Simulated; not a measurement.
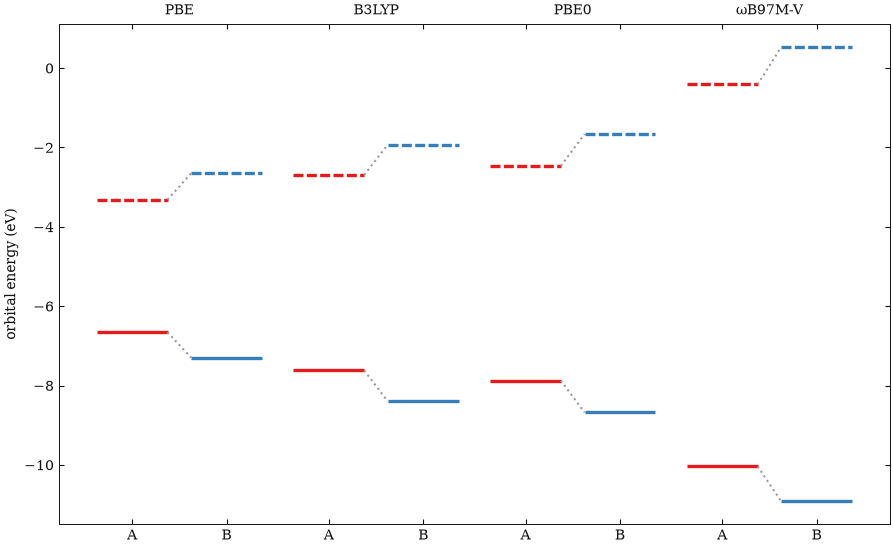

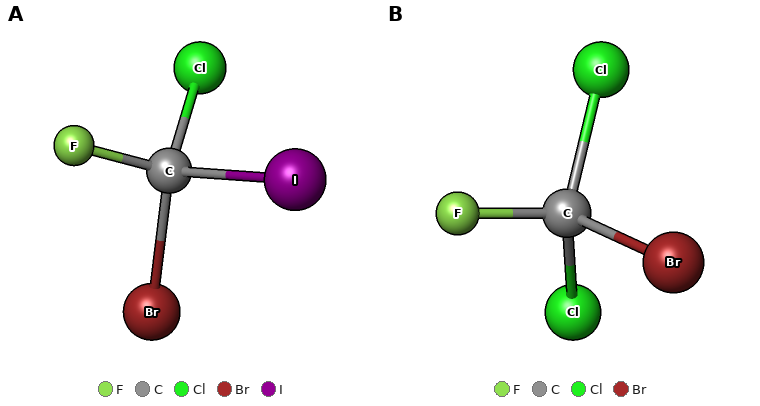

One change: A, CBrClFI (SMILES F[C@](Cl)(Br)I), becomes B, CBrCl₂F (SMILES FC(Cl)(Cl)Br). I on C is replaced by Cl. HOMO (solid) and LUMO (dashed) computed in def2-TZVPP at PBE0-D4/def2-TZVP geometries, both minima by their frequencies, gas phase. Empty levels above zero depend strongly on the basis.

> What does the change do to HOMO and LUMO?

PBE: the HOMO falls by 0.64 eV, the LUMO rises by 0.66 eV, and the separation goes from 3.34 to 4.65 eV. B3LYP: the HOMO falls by 0.78 eV, the LUMO rises by 0.76 eV, and the separation goes from 4.93 to 6.48 eV. PBE0: the HOMO falls by 0.80 eV, the LUMO rises by 0.80 eV, and the separation goes from 5.41 to 7.02 eV. ωB97M-V: the HOMO falls by 0.88 eV, the LUMO rises by 0.94 eV, and the separation goes from 9.62 to 11.45 eV.

> Do the functionals agree on the effect?

They agree on the direction for both levels; the HOMO shift lies between −0.88 and −0.64 eV and the LUMO shift between 0.66 and 0.94 eV, while the separations themselves differ by up to 6.8 eV between functionals.

Caveats: core potentials past krypton; spin-orbit coupling is left out, and with I it can shift these values.
